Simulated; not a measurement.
Single-point calculation of CH5BN2 (charge −1)

CH5BN2, charge −1, multiplicity 2, computed with MP2/def2-SVP, UHF.

The geometry was optimised with r2SCAN/def2-SVP.

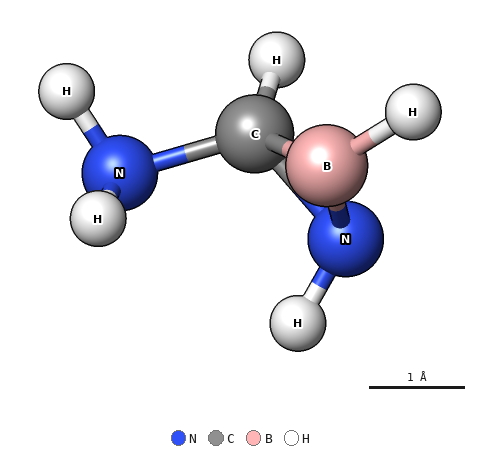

*The structure (ball-and-stick view, seen at a tilt).*

Input:
```yaml
crystal:
  periodic: [false, false, false]
  atoms:
    - {symbol: N, position_ang: [-0.245719, 1.292937, -0.482816]}
    - {symbol: C, position_ang: [-0.431822, -0.153610, -0.179242]}
    - {symbol: B, position_ang: [0.807478, -1.064589, 0.155568]}
    - {symbol: N, position_ang: [-0.159656, -0.525497, 1.210698]}
    - {symbol: H, position_ang: [0.773202, 1.424401, -0.402334]}
    - {symbol: H, position_ang: [-0.392027, 1.393067, -1.495555]}
    - {symbol: H, position_ang: [-1.441058, -0.451901, -0.538346]}
    - {symbol: H, position_ang: [1.037433, -2.265245, -0.017162]}
    - {symbol: H, position_ang: [0.140669, 0.304236, 1.731888]}
basis:
  gaussian: {orbitals: def2-SVP}
total_charge: -1
magnetization: {spin_polarized: true, initial_magnetization: 1}
correlation: {method: mp2, frozen_orbitals: {B: 1, C: 1, H: 0, "N": 1}}
```

Hardware: 1 thread of Arm Neoverse V1, 24 GiB of memory available, shared host.

Command:
```bash
dft run run.yaml --threads 1 --pin off --max-ram 3480MiB --events-out events.jsonl --progress --plain --runs-dir runs
```

Log:
```
Functional definition: HF
  name "HF"
  exchange = exact_x
  correlation = 0
837 factors; integrals over basis functions are off by at most 1.3e-3 eV
mean field evaluation 1: about -4735.4152 eV, gradient 1.8e1 eV
mean field evaluation 2: about -4735.5390 eV, gradient 1.8e1 eV
mean field evaluation 4: about -4737.9785 eV, gradient 2.9e0 eV
mean field evaluation 8: about -4738.0626 eV, gradient 2.3e-1 eV
mean field -4738.06422789 eV, -174.1206487996 hartree, gradient 2.5e-6 eV, S^2 0.756002; 0 other end points of the search recorded, 0 dependent functions left out
4 core orbitals not correlated: weight in the atoms' cores, before any rotation towards them, 1.000 or more for the frozen orbitals, at most 0.000 for the correlated occupied ones
reference -4738.06422789 eV, -174.1206487996 hartree; 12, 11 occupied and 65, 66 virtual orbitals, 837 factors
second order -15.44463638 eV of doubles, -0.00000000 eV of singles
Total energy: -4753.50886427 eV, -174.6882287179 hartree
```

Key numbers:

| quantity | value |
| --- | --- |
| outcome | converged |
| total energy | −174.688229 hartree |
| SCF energy | −174.120649 hartree |
| MP2 energy | −174.688229 hartree |
| correlation energy | −0.567580 hartree |
| basis functions | 81 |
| ⟨S²⟩ | 0.756 |
| SCF solution under orbital rotations | stable |
| wall time | 1.3 s |
| peak memory | 0.14 GiB |
